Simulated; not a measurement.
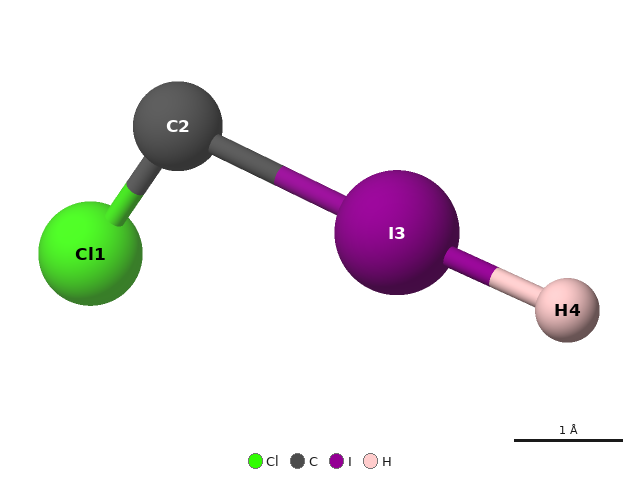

The atoms are numbered. Charge −1, singlet. The geometry was computed by an optimisation with PBE0-D4/def2-TZVPD. No frequency run is at hand to confirm it as a minimum.

Estimate the angles Cl1–C2–I3, C2–I3–H4.

```
    angle  degrees
Cl1–C2–I3    108.4
 C2–I3–H4    178.5
```

Time and hardware: the PBE0-D4/def2-TZVPD run behind this (4 atoms in its input) took 68 s (wall time) on 2 threads of Arm Neoverse V2. The host was shared, so the time is rough. The program was a development build.
